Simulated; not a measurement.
# NaCl: a response run at many settings

The task, for NaCl: test how the response depends on the settings, sound and unsound.

Method: DFT PBE, scalar-relativistic, plane waves, PAW.

## Step 1: The system as given

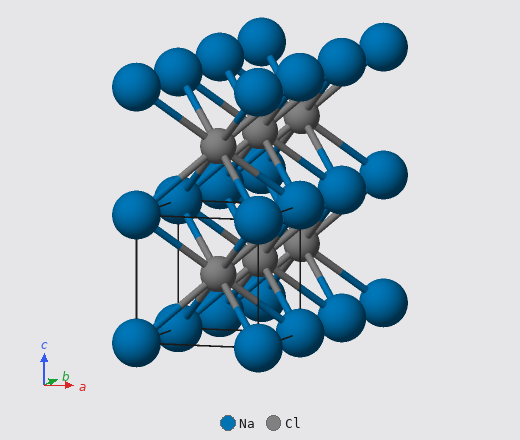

The starting structure, seen slightly off an axis (sodium blue, chlorine grey). 1×3×2 cells are drawn. Atoms on the faces are drawn again on the opposite ones.

As a file:

```cif
data_structure
_symmetry_space_group_name_H-M 'Pm-3m'
_symmetry_Int_Tables_number 221
_cell_length_a 3.4477
_cell_length_b 3.4477
_cell_length_c 3.4477
_cell_angle_alpha 90.000
_cell_angle_beta 90.000
_cell_angle_gamma 90.000
_cell_volume 40.98
loop_
_atom_site_label
_atom_site_type_symbol
_atom_site_symmetry_multiplicity
_atom_site_Wyckoff_symbol
_atom_site_fract_x
_atom_site_fract_y
_atom_site_fract_z
_atom_site_occupancy
Na1 Na 1 a 0.00000 0.00000 0.00000 1
Cl1 Cl 1 b 0.50000 0.50000 0.50000 1
```

The cell was made up by rule, so the compound may not exist in this form.

The cell is the ideal cubic caesium chloride prototype; whether it is the stable structure of this composition wasn't checked.

## Step 2: The reference run: elastic constants

input.yaml reads:

```yaml
crystal:
  lattice:
    - [3.4477, 0.0, 0.0]
    - [0.0, 3.4477, 0.0]
    - [0.0, 0.0, 3.4477]
  atoms:
    - { symbol: Na, position: [0.0, 0.0, 0.0] }
    - { symbol: Cl, position: [0.5, 0.5, 0.5] }
basis:
  ecutwfc: 420
kpoints:
  mp_grid: { grid: [8, 8, 8] }
hamiltonian:
  xc: pbe
scf:
  occupations: { method: fixed }
output:
  forces: true
  stress: true
  eigenvalues: true
elastic:
  mode: relaxed_ion
  stencil: two_point
```

Command:

```sh
dft run input.yaml --threads 1 --pin off --max-ram 1228MiB --backend cpu --events-out ev --progress --plain --runs-dir out
```

Standard output, cut to the lines that bear on the results:

```text
Warning: RAYON_NUM_THREADS=1 ignored (pool sized by the plan → 1); use --threads N
[...]
Pseudopotentials: kind: paw
Pseudopotential: Na, paw, valence charge 9, recommended cutoff 420 eV (normal), Na.paw
Pseudopotential: Cl, paw, valence charge 7, recommended cutoff 420 eV (normal), Cl.paw
Functional definition: PBE
[...]
Crystal: 2 atoms, lattice volume = 40.982 Å³
Basis set: ecut = 420 eV, 799 PW (Γ), exchange–correlation on 48×48×48 points (8 copies of the dense FFT grid, shifted against one another)
Bands: 12, of which v1, the nominal top of the filled ones, is band 8 counted from 1 (7 counted from 0)
Symmetry: 48 space group operations
Space group: Pm-3m (ITA 221), of the structure as read, at distance tolerance 3.4e-5 Å
k-points: 35 of 512
[...]
SCF iter   1: F=—  HF=-2569.235769 eV  |F-HF|=—  |Δ(HF+E_count)|=         —  Δρ=8.67e-4  dr2=4.42e-4  ethr=1.77e-3  ⟨swp⟩=4.9  Hψ=2127  notcnv=0  defer=54
[...]
SCF iter   8: F=-2569.235827 eV  HF=-2569.235827 eV  |F-HF|=0.00e0  |Δ(HF+E_count)|=  9.09e-13  Δρ=1.30e-8  dr2=3.88e-14  ethr=1.00e-12  ⟨swp⟩=4.0  Hψ=3649  notcnv=0
[...]
SCF converged after 11 iterations
Free energy (F): -2569.235826 eV
[...]
E sigma→0 (E₀):  -2569.235826 eV
Fermi energy:    2.771727 eV
[...]
--- Forces (eV/Å), atoms counted from 1 ---
  atom   1  Na    -0.00000000     0.00000000     0.00000000
  atom   2  Cl     0.00000000    -0.00000000     0.00000000
[...]
--- Stress (GPa, compression-positive) ---
[...]
         4.785     87.735      4.785     -0.000     -0.000     -0.000
         4.785      4.785     87.735     -0.000     -0.000     -0.000
         0.000      0.000      0.000     -0.893     -0.000     -0.000
        -0.000     -0.000      0.000      0.000     -0.893      0.000
         0.000     -0.000     -0.000     -0.000     -0.000     -0.893
  reference stress σ⁰ (GPa):     -1.480     -1.480     -1.480     -0.000      0.000     -0.000
  C* (energy form; C + prestress term) asymmetry max|C*_kj − C*_jk| = 5.329e-15 GPa — a small one proves nothing (zero by symmetry where the batch's group is 432, −43m or m−3m); a large one is finite-difference/SCF noise where every solve meets its electron count
  moduli (Voigt/Reuss/Hill, GPa): K = 32.43/32.43/32.43   G = 16.05/-1.51/7.27   E = 20.30   ν = 0.396
  mechanically stable: NO (min eigenvalue of sym C = -0.89 GPa)
  strain η (Voigt 11):  stress-route row diagonal C_11 = 87.74 GPa, energy-path curvature d²(F+E_count+ΔE)/dδ²/Ω₀ = 87.81 GPa
         δ    σ_11 (GPa)             F (eV)   n_scf  n_hpsi   n_pw
    -2.000e-3      -1.6569       -2569.2350240       7   15339    840   relax 0 steps, max|allowed force component| 4.93e-31 eV/Å
     2.000e-3      -1.3060       -2569.2365392       7   14926    840   relax 0 steps, max|allowed force component| 0.00e0 eV/Å
  strain η (Voigt 23):  stress-route row diagonal C_44 = -0.89 GPa, energy-path curvature d²(F+E_count+ΔE)/dδ²/Ω₀ = -0.15 GPa
         δ    σ_23 (GPa)             F (eV)   n_scf  n_hpsi   n_pw
    -2.000e-3       0.0018       -2569.2358266       7   21456    840   relax 0 steps, max|allowed force component| 4.44e-31 eV/Å
     2.000e-3      -0.0018       -2569.2358266       8   23074    840   relax 0 steps, max|allowed force component| 4.44e-31 eV/Å
```

Wall time 17 s (1 thread of an Arm CPU, shared host); peak memory 0.33 GiB.

The cell stands under 1.5 GPa, so these are stress–strain coefficients at that pressure.

## Step 3: Trial: k mesh 5×5×5

input.yaml, as its differences from that of step 2:

```diff
@@ -11,3 +11,3 @@
 kpoints:
-  mp_grid: { grid: [8, 8, 8] }
+  mp_grid: { grid: [5, 5, 5] }
 hamiltonian:
```

Command:

```sh
dft run input.yaml --threads 1 --pin off --max-ram 1228MiB --backend cpu --events-out ev --progress --plain --runs-dir out
```

Standard output, cut to the lines that bear on the results:

```text
Warning: RAYON_NUM_THREADS=1 ignored (pool sized by the plan → 1); use --threads N
[...]
[... 4 set-up lines as earlier in the session ...]
[...]
Crystal: 2 atoms, lattice volume = 40.982 Å³
Basis set: ecut = 420 eV, 799 PW (Γ), exchange–correlation on 48×48×48 points (8 copies of the dense FFT grid, shifted against one another)
Bands: 12, of which v1, the nominal top of the filled ones, is band 8 counted from 1 (7 counted from 0)
[... 2 set-up lines as earlier in the session ...]
k-points: 10 of 125
[...]
SCF iter   1: F=—  HF=-2569.233923 eV  |F-HF|=—  |Δ(HF+E_count)|=         —  Δρ=1.02e-3  dr2=6.58e-4  ethr=1.77e-3  ⟨swp⟩=5.0  Hψ=608  notcnv=0  defer=15
[...]
  moduli (Voigt/Reuss/Hill, GPa): K = 32.52/32.52/32.52   G = 16.07/-1.60/7.23   E = 20.20   ν = 0.396
  mechanically stable: NO (min eigenvalue of sym C = -0.95 GPa)
  strain η (Voigt 11):  stress-route row diagonal C_11 = 87.98 GPa, energy-path curvature d²(F+E_count+ΔE)/dδ²/Ω₀ = 88.11 GPa
         δ    σ_11 (GPa)             F (eV)   n_scf  n_hpsi   n_pw
    -2.000e-3      -1.6831       -2569.2332022       7    3691    812   relax 0 steps, max|allowed force component| 8.63e-32 eV/Å
     2.000e-3      -1.3312       -2569.2347428       7    3579    812   relax 0 steps, max|allowed force component| 3.94e-31 eV/Å
  strain η (Voigt 23):  stress-route row diagonal C_44 = -0.95 GPa, energy-path curvature d²(F+E_count+ΔE)/dδ²/Ω₀ = -0.21 GPa
         δ    σ_23 (GPa)             F (eV)   n_scf  n_hpsi   n_pw
    -2.000e-3       0.0019       -2569.2340177       7    5520    812   relax 0 steps, max|allowed force component| 1.48e-30 eV/Å
     2.000e-3      -0.0019       -2569.2340177       8    6395    812   relax 0 steps, max|allowed force component| 3.94e-31 eV/Å
```

Run time: 5.8 s. Hardware: 1 thread of an Arm CPU, shared host; peak memory 0.28 GiB.

## Step 4: The same with occupations gaussian, width 1.5 eV

input.yaml, as its differences from that of step 3:

```diff
@@ -11,3 +11,3 @@
 kpoints:
-  mp_grid: { grid: [5, 5, 5] }
+  mp_grid: { grid: [8, 8, 8] }
 hamiltonian:
@@ -15,3 +15,4 @@
 scf:
-  occupations: { method: fixed }
+  occupations: { method: gaussian, width: 1.5 }
+  max_iter: 60
 output:
```

Command:

```sh
dft run input.yaml --threads 1 --pin off --max-ram 1228MiB --backend cpu --events-out ev --progress --plain --runs-dir out
```

Standard output, cut to the lines that bear on the results:

```text
[...]
SCF converged after 12 iterations
Free energy (F): -2569.237814 eV
[...]
E sigma→0 (E₀):  -2569.229085 eV
Entropy (-TS):   -0.017457 eV (-8.728 meV/atom)
Fermi energy:    5.514306 eV
[...]
--- Forces (eV/Å), atoms counted from 1 ---
  atom   1  Na    -0.00000000     0.00000000    -0.00000000
  atom   2  Cl     0.00000000    -0.00000000    -0.00000000
[...]
--- Stress (GPa, compression-positive) ---
        1.528076       0.000000      -0.000000
        0.000000       1.528076       0.000000
        0.000000       0.000000       1.528076
  P = ⅓ Tr σ = 1.5281 GPa (15.281 kbar)
--- Band table (eV; the first three rows and the last of 35) ---
  k-point 0: bands = ["-47.3571", "-19.2539", "-19.2539", "-19.2539", "-10.7769", "2.2367", "2.2367", "2.2367", "6.9108", "11.2376", "11.2376", "18.4519", "18.4519", "18.4519", "18.9122"]
[...]
  moduli (Voigt/Reuss/Hill, GPa): K = 32.21/32.21/32.21   G = 15.86/-1.39/7.23   E = 20.19   ν = 0.396
  mechanically stable: NO (min eigenvalue of sym C = -0.82 GPa)
  strain η (Voigt 11):  stress-route row diagonal C_11 = 86.72 GPa, energy-path curvature d²(F+E_count+ΔE)/dδ²/Ω₀ = 86.80 GPa
         δ    σ_11 (GPa)             F (eV)   n_scf  n_hpsi   n_pw
    -2.000e-3      -1.7026       -2569.2369872       7   17550    840   relax 0 steps, max|allowed force component| 1.97e-31 eV/Å
     2.000e-3      -1.3557       -2569.2385513       7   16908    840   relax 0 steps, max|allowed force component| 1.58e-30 eV/Å
  strain η (Voigt 23):  stress-route row diagonal C_44 = -0.82 GPa, energy-path curvature d²(F+E_count+ΔE)/dδ²/Ω₀ = -0.06 GPa
         δ    σ_23 (GPa)             F (eV)   n_scf  n_hpsi   n_pw
    -2.000e-3       0.0016       -2569.2378137       7   24362    840   relax 0 steps, max|allowed force component| 1.58e-30 eV/Å
     2.000e-3      -0.0016       -2569.2378137       8   26158    840   relax 0 steps, max|allowed force component| 3.45e-31 eV/Å
```

Wall time 19 s (1 thread of an Arm CPU, shared host); peak memory 0.34 GiB.

## Step 5: Trial: occupations methfessel-paxton, width 0.2 eV

input.yaml, as its differences from that of step 4:

```diff
@@ -15,4 +15,3 @@
 scf:
-  occupations: { method: gaussian, width: 1.5 }
-  max_iter: 60
+  occupations: { method: methfessel_paxton, width: 0.2 }
 output:
```

Command:

```sh
dft run input.yaml --threads 1 --pin off --max-ram 1228MiB --backend cpu --events-out ev --progress --plain --runs-dir out
```

Standard output, cut to the lines that bear on the results:

```text
Warning: RAYON_NUM_THREADS=1 ignored (pool sized by the plan → 1); use --threads N
[...]
[... 4 set-up lines as earlier in the session ...]
[...]
Crystal: 2 atoms, lattice volume = 40.982 Å³
Basis set: ecut = 420 eV, 799 PW (Γ), exchange–correlation on 48×48×48 points (8 copies of the dense FFT grid, shifted against one another)
Bands: 12, of which v1, the nominal top of the filled ones, is band 8 counted from 1 (7 counted from 0)
[... 2 set-up lines as earlier in the session ...]
k-points: 35 of 512
[...]
SCF iter   1: F=—  HF=-2569.235789 eV  |F-HF|=—  |Δ(HF+E_count)|=         —  Δρ=8.49e-4  dr2=4.22e-4  ethr=1.77e-3  ⟨swp⟩=5.0  Hψ=2363  notcnv=0
[...]
  moduli (Voigt/Reuss/Hill, GPa): K = 32.43/32.43/32.43   G = 16.05/-1.51/7.27   E = 20.30   ν = 0.396
  mechanically stable: NO (min eigenvalue of sym C = -0.89 GPa)
  strain η (Voigt 11):  stress-route row diagonal C_11 = 87.74 GPa, energy-path curvature d²(F+E_count+ΔE)/dδ²/Ω₀ = 87.81 GPa
         δ    σ_11 (GPa)             F (eV)   n_scf  n_hpsi   n_pw
    -2.000e-3      -1.6569       -2569.2350240       7   16009    840   relax 0 steps, max|allowed force component| 1.58e-30 eV/Å
     2.000e-3      -1.3060       -2569.2365392       7   15623    840   relax 0 steps, max|allowed force component| 5.32e-30 eV/Å
  strain η (Voigt 23):  stress-route row diagonal C_44 = -0.89 GPa, energy-path curvature d²(F+E_count+ΔE)/dδ²/Ω₀ = -0.15 GPa
         δ    σ_23 (GPa)             F (eV)   n_scf  n_hpsi   n_pw
    -2.000e-3       0.0018       -2569.2358266       7   22288    840   relax 0 steps, max|allowed force component| 4.93e-32 eV/Å
     2.000e-3      -0.0018       -2569.2358266       8   24031    840   relax 0 steps, max|allowed force component| 3.45e-31 eV/Å
```

Wall time 17 s (1 thread of an Arm CPU, shared host); peak memory 0.33 GiB.

(Continued in part 2 of 2.)
